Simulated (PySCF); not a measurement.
# Geometry relaxation, with input and output: CH7NSi2

The run: geometry relaxation of CH7NSi2, multiplicity 3, SMILES N[Si]C[SiH3]. Method and program: PBE0-D3(BJ)/def2-SVP geometry optimisation, gas phase (PySCF 2.14.0).

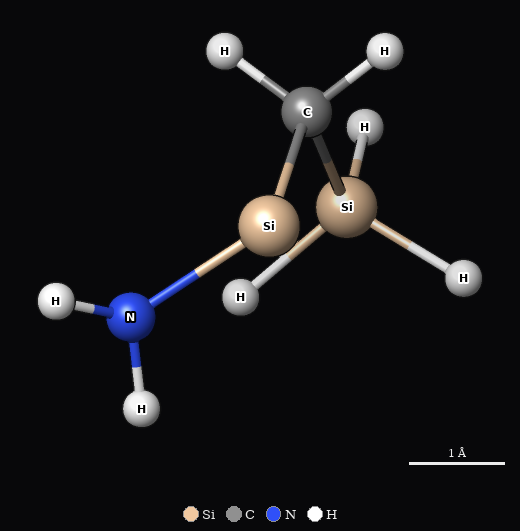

*The structure as given in the input (ball-and-stick view, seen at a tilt).*

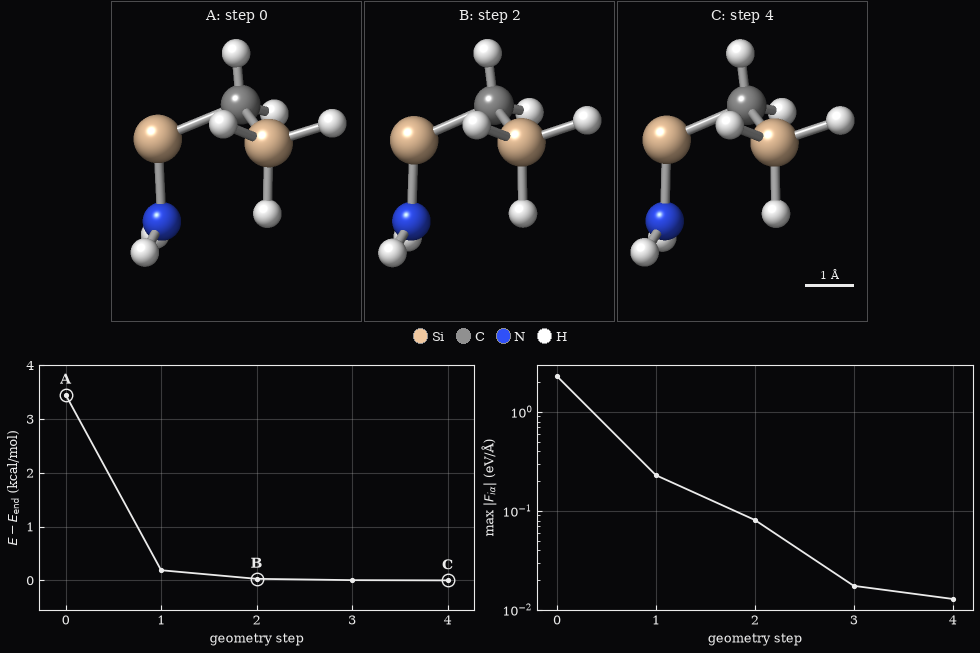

*Frames of the relaxation (ball-and-stick view, seen at a tilt) above the curves, on which the letters mark them (steps are counted from 0).*

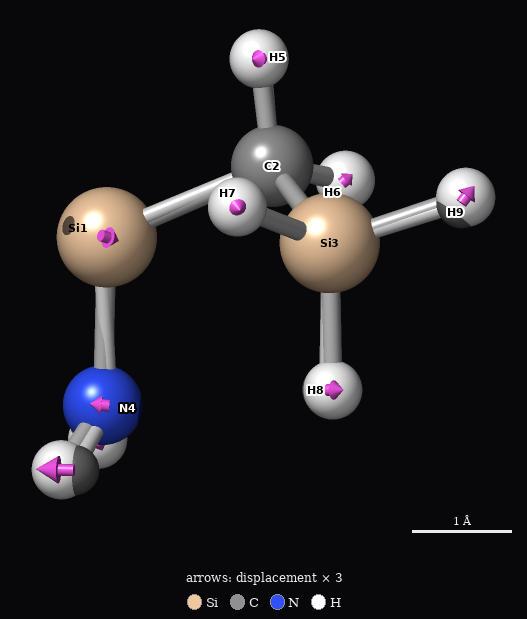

*Start (faint) and end (solid) with the displacements as pink arrows, magnified 3 times (ball-and-stick view, seen at a tilt). The two geometries are laid on each other by the best rigid fit.*

The largest move after the best rigid fit is that of H10, 0.13 Å. By element the largest moves are H 0.13 Å, Si 0.08 Å, N 0.07 Å, C 0.01 Å. Among the contacts that change: Si3–H9 1.441 → 1.500 Å, N4–H11 0.971 → 1.015 Å, Si1–C2 1.946 → 1.908 Å, Si1–N4 1.771 → 1.735 Å. Among the angles that change: C2–Si1–N4 111.9° → 116.7°, Si1–N4–H10 118.2° → 121.3°, Si1–N4–H11 118.5° → 121.2°. Over 4 geometry steps the energy falls by 3.45 kcal/mol. The largest force component goes from 2.3 to 0.013 eV/Å. (Atoms are counted from 1 in the order of the input.)

These pictures come from the run below.

Input:
```
{"job": {"xc": "PBE0", "basis": "def2-SVP", "d3": "d3bj", "grid": 2, "kind": "geom", "shake": 0.01}, "charge": 0, "multiplicity": 3}
Si     1.203859    -1.017184     0.534361
C     -0.607854    -1.010175    -0.176176
Si    -1.471662     0.633312     0.255511
N      2.216549     0.217946    -0.230261
H     -1.138230    -1.858045     0.242123
H     -0.560463    -1.153032    -1.253885
H     -1.585005     0.691638     1.720889
H     -0.616637     1.751873    -0.228515
H     -2.778981     0.735097    -0.343041
H      2.425448     1.049852     0.292284
H      2.945663    -0.069783    -0.802991
```

The first line tells a small driver script what to run in PySCF; the rest is the geometry in Å.

Command:
```bash
OMP_NUM_THREADS=1 python <driver script> task.json out
```

What the program printed:
```
step   0  E = -675.37365456  max force = 0.044646
step   1  E = -675.37885323  max force = 0.004466
step   2  E = -675.37910803  max force = 0.001576
step   3  E = -675.37914694  max force = 0.000340
step   4  E = -675.37915414  max force = 0.000251
optimisation converged
```

Trajectory as extended XYZ (Å, eV, eV/Å), 5 frames, from step=0 to step=4:
```
11
Properties=species:S:1:pos:R:3:forces:R:3 step=0 energy=-18377.85322
Si    1.2039   -1.0172    0.5344   -0.2174   0.5882  -0.6593
C    -0.6079   -1.0102   -0.1762    0.5008   0.6824   0.4799
Si   -1.4717    0.6333    0.2555    1.3250  -0.6653   0.0746
N     2.2165    0.2180   -0.2303   -2.2958  -0.3522   1.5420
H    -1.1382   -1.8580    0.2421   -0.3670  -0.4434   0.3023
H    -0.5605   -1.1530   -1.2539    0.1182  -0.0721  -0.5171
H    -1.5850    0.6916    1.7209   -0.1103   0.1395   0.4465
H    -0.6166    1.7519   -0.2285   -0.0015   0.1391  -0.0110
H    -2.7790    0.7351   -0.3430   -1.0289   0.0968  -0.4724
H     2.4255    1.0498    0.2923    0.2513   0.4309   0.1764
H     2.9457   -0.0698   -0.8030    1.8254  -0.5440  -1.3619
11
Properties=species:S:1:pos:R:3:forces:R:3 step=1 energy=-18377.99469
Si    1.1389   -1.0245    0.4245    0.0026  -0.2296   0.2027
C    -0.6534   -0.9832   -0.2198    0.0090   0.0607  -0.1322
Si   -1.4787    0.6436    0.2595    0.0146   0.0035  -0.0406
N     2.2727    0.1461   -0.1527    0.0274   0.1770  -0.0301
H    -1.2066   -1.8340    0.2162    0.0804   0.0666   0.0226
H    -0.6406   -1.1262   -1.3170   -0.0459   0.0479   0.0845
H    -1.6311    0.7393    1.7443    0.0204  -0.0373  -0.0189
H    -0.6507    1.7998   -0.2077   -0.0045  -0.0313   0.0115
H    -2.8338    0.7667   -0.3617   -0.0748   0.0196  -0.0259
H     2.5355    0.9549    0.4043   -0.0412  -0.0620  -0.0151
H     3.0247   -0.1200   -0.7786    0.0120  -0.0152  -0.0584
11
Properties=species:S:1:pos:R:3:forces:R:3 step=2 energy=-18378.00162
Si    1.1439   -1.0417    0.4421    0.0035  -0.0810   0.0571
C    -0.6453   -0.9800   -0.2158    0.0302   0.0505  -0.0398
Si   -1.4742    0.6454    0.2534   -0.0158   0.0013  -0.0193
N     2.2614    0.1431   -0.1484   -0.0081   0.0430  -0.0340
H    -1.1989   -1.8261    0.2226    0.0010   0.0012   0.0215
H    -0.6344   -1.1204   -1.3107   -0.0060   0.0009   0.0072
H    -1.6273    0.7300    1.7375   -0.0001  -0.0063   0.0071
H    -0.6406    1.7980   -0.2066   -0.0011   0.0010   0.0012
H    -2.8314    0.7744   -0.3720   -0.0002   0.0003  -0.0010
H     2.5274    0.9476    0.4108   -0.0003  -0.0123   0.0062
H     2.9964   -0.1077   -0.8018   -0.0032   0.0015  -0.0062
11
Properties=species:S:1:pos:R:3:forces:R:3 step=3 energy=-18378.00268
Si    1.1475   -1.0534    0.4479    0.0008  -0.0174  -0.0047
C    -0.6403   -0.9783   -0.2133    0.0120   0.0175   0.0071
Si   -1.4709    0.6477    0.2509   -0.0021   0.0000  -0.0020
N     2.2534    0.1421   -0.1476   -0.0132   0.0096  -0.0136
H    -1.1969   -1.8212    0.2279   -0.0142  -0.0006   0.0033
H    -0.6299   -1.1203   -1.3076    0.0022  -0.0102  -0.0043
H    -1.6276    0.7297    1.7351   -0.0026   0.0012   0.0007
H    -0.6367    1.8008   -0.2063   -0.0027   0.0029   0.0015
H    -2.8267    0.7758   -0.3784    0.0071  -0.0040   0.0011
H     2.5277    0.9377    0.4197    0.0094   0.0010   0.0064
H     2.9774   -0.0982   -0.8170    0.0033   0.0000   0.0045
11
Properties=species:S:1:pos:R:3:forces:R:3 step=4 energy=-18378.00287
Si    1.1490   -1.0580    0.4456   -0.0011  -0.0051  -0.0129
C    -0.6397   -0.9778   -0.2124    0.0077   0.0039   0.0120
Si   -1.4694    0.6490    0.2501    0.0019   0.0012  -0.0012
N     2.2511    0.1429   -0.1481   -0.0092   0.0071  -0.0035
H    -1.1987   -1.8185    0.2308   -0.0085   0.0020  -0.0008
H    -0.6308   -1.1221   -1.3063   -0.0003  -0.0074  -0.0024
H    -1.6272    0.7320    1.7343   -0.0015   0.0012   0.0001
H    -0.6366    1.8028   -0.2076   -0.0016   0.0019   0.0013
H    -2.8249    0.7747   -0.3798    0.0029  -0.0026   0.0002
H     2.5316    0.9312    0.4263    0.0056   0.0009   0.0043
H     2.9726   -0.0937   -0.8216    0.0041  -0.0030   0.0030
```

Results in brief:

```json
{"quantity": "outcome", "value": "converged"}
{"quantity": "total energy", "value": "−675.379154 hartree"}
{"quantity": "⟨S²⟩", "value": "2.003"}
{"quantity": "dipole moment", "value": "1.40 D"}
{"quantity": "point group", "value": "C1"}
{"quantity": "hardware", "value": "1 CPU thread, shared host"}
{"quantity": "wall time", "value": "35 s"}
{"quantity": "peak memory", "value": "0.51 GiB"}
```

Hardware: one thread of Arm Neoverse V1. The machine was shared with other jobs.
